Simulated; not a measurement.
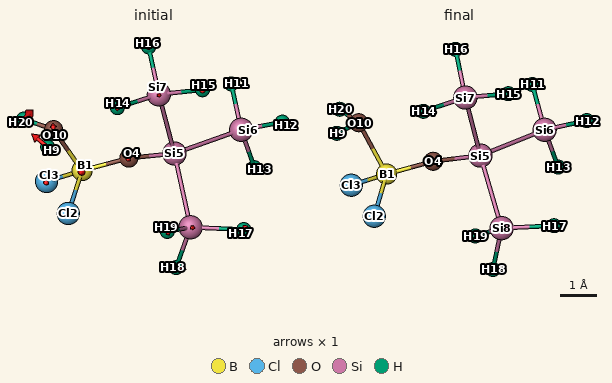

The structure of BSi4H11O2Cl2 (started from a transition state, displaced along its imaginary mode) before (left) and after (right) a relaxation, at one scale. The red arrows give the displacements, at their true length.

A ball-and-stick model, seen face on.

Method: RKS PBE0-D4/def2-TZVP.

The input:
```yaml
crystal:
  periodic: [false, false, false]
  atoms:
    - {symbol: B, position_ang: [-1.275936, -1.328395, -1.396662]}
    - {symbol: Cl, position_ang: [-0.103342, -2.828477, -0.629139]}
    - {symbol: Cl, position_ang: [-2.156847, -1.744679, -2.812888]}
    - {symbol: O, position_ang: [-0.738078, -0.114558, -1.167422]}
    - {symbol: Si, position_ang: [0.336016, 0.540071, -0.066382]}
    - {symbol: Si, position_ang: [0.574085, 2.788567, -0.669815]}
    - {symbol: Si, position_ang: [-0.517517, 0.428777, 2.117690]}
    - {symbol: Si, position_ang: [2.423063, -0.526894, -0.163131]}
    - {symbol: H, position_ang: [-1.737584, -2.368848, 0.299674]}
    - {symbol: O, position_ang: [-2.229635, -1.729008, -0.068943]}
    - {symbol: H, position_ang: [-0.745461, 3.484765, -0.677540]}
    - {symbol: H, position_ang: [1.460886, 3.445686, 0.334276]}
    - {symbol: H, position_ang: [1.196726, 2.911854, -2.016413]}
    - {symbol: H, position_ang: [-0.666647, -0.977872, 2.580572]}
    - {symbol: H, position_ang: [0.441740, 1.126980, 3.013480]}
    - {symbol: H, position_ang: [-1.841711, 1.102200, 2.219595]}
    - {symbol: H, position_ang: [3.450319, 0.525216, 0.096722]}
    - {symbol: H, position_ang: [2.653638, -1.078756, -1.514683]}
    - {symbol: H, position_ang: [2.577120, -1.583118, 0.879224]}
    - {symbol: H, position_ang: [-3.100836, -2.073511, -0.358413]}
basis:
  gaussian: {orbitals: def2-TZVP}
hamiltonian: {xc: pbe0, dispersion: d4}
relax: {f_tol: 0.005, max_steps: 200}
```

Launched with:
```bash
dft run in.yaml --threads 4 --pin off --events-out ev --progress --plain --max-ram 66560MiB --backend cuda --devices 0, --max-vram 37GiB
```

Q: Describe what moved and what it gained.

A: After 19 geometry steps the energy has fallen by 18.2 kcal/mol. Largest force component: 5.3 eV/Å at the start, 0.0033 eV/Å at the end. The largest move after the best rigid fit is that of H9, 0.61 Å. Largest moves by element: H 0.61 Å, B 0.26 Å, O 0.21 Å, Cl 0.16 Å, Si 0.14 Å. Among the contacts that change: Cl2–H9 1.935 → 2.530 Å, B1–Cl2 2.053 → 1.840 Å, B1–Cl3 1.719 → 1.823 Å, H9–O10 0.887 → 0.968 Å. Among the angles between lasting bonds that change: Cl2–B1–O10 81.7° → 99.6°, Cl3–B1–O4 124.3° → 115.4°, B1–O10–H9 100.7° → 106.9°. Among other motions, groups turn about B1–O10 by about 20°.

Cost: the PBE0-D4/def2-TZVP run behind this (20 atoms in its input) took 71 s on one NVIDIA H100 GPU, with 4 threads of AMD EPYC 7R13. The host and GPU were shared, and the program was a development build.
